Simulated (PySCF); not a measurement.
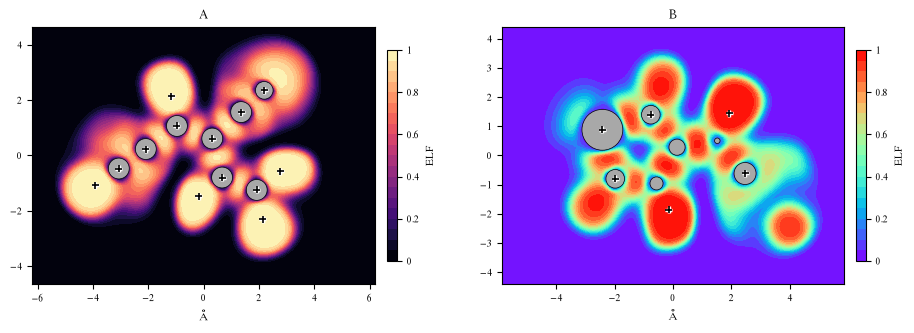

The electron localisation function of 2 systems, each on a plane through atoms (crosses mark nuclei in the plane; grey discs cover the cores).

Method: PySCF, PBE0/def2-SVPD, SCF density, gas phase.

System 1: C₇H₅N (SMILES C#C/C=C(/C#N)C=C), the molecular plane. Geometry: GFN2-xTB.

```yaml
atoms:
  - { symbol: C, position_ang: [3.0739, -0.3750, -0.1330] }
  - { symbol: C, position_ang: [2.0796, 0.2913, -0.0075] }
  - { symbol: C, position_ang: [0.9337, 1.0822, 0.1391] }
  - { symbol: C, position_ang: [-0.3309, 0.5940, 0.0963] }
  - { symbol: C, position_ang: [-1.3994, 1.5078, 0.2600] }
  - { symbol: N, position_ang: [-2.2551, 2.2594, 0.3946] }
  - { symbol: C, position_ang: [-0.6475, -0.8091, -0.1094] }
  - { symbol: C, position_ang: [-1.8863, -1.2899, -0.1495] }
  - { symbol: H, position_ang: [3.9419, -0.9541, -0.2407] }
  - { symbol: H, position_ang: [1.1025, 2.1406, 0.2958] }
  - { symbol: H, position_ang: [0.2108, -1.4570, -0.2316] }
  - { symbol: H, position_ang: [-2.0801, -2.3372, -0.3036] }
  - { symbol: H, position_ang: [-2.7475, -0.6526, -0.0283] }
```

System 2: C₅H₁₂N₂Si (SMILES C=CC[C@H]1CN[SiH2]N1), the plane of atoms N6, Si7 and N8. Geometry: PBE0-D3(BJ)/def2-SVP.

```xyz
20

C    -2.5342   -0.5475   -0.8015
C    -1.5135   -1.0994   -0.1435
C    -0.5492   -0.3639    0.7299
C     0.9027   -0.4986    0.2709
C     1.1309    0.0828   -1.1287
N     2.5567    0.3249   -1.2511
Si    3.2458    0.7182    0.2932
N     1.8141    0.2234    1.1465
H    -3.2022   -1.1442   -1.4283
H    -2.7421    0.5253   -0.7317
H    -1.3425   -2.1797   -0.2450
H    -0.8044    0.7070    0.7832
H    -0.6174   -0.7602    1.7600
H     1.1520   -1.5819    0.2294
H     0.5218    1.0060   -1.2322
H     0.7702   -0.6268   -1.8922
H     2.8651    0.7066   -2.1356
H     3.5921    2.1591    0.5328
H     4.4991   -0.0545    0.5865
H     1.7953   -0.0600    2.1183
```

Match each panel to its system.

Panel A is system 1, C₇H₅N: the plane holds C, N and H. C–N (1.15 Å): the ELF peaks at about 0.85 between the atoms (a short, multiple covalent bond). Panel B is system 2, C₅H₁₂N₂Si: the plane holds C, N, Si and H. Si–N (1.74 Å): the ELF peaks at about 0.90 between the atoms; a shared but strongly polarised pair.

Of two timed runs behind this (TDDFT PBE0/def2-SVPD; inputs of 13 to 20 atoms), the shorter needed 27 s of wall time and the longer 65 s, on one thread of Arm Neoverse V2. The hosts were shared with other jobs, which can slow a run.
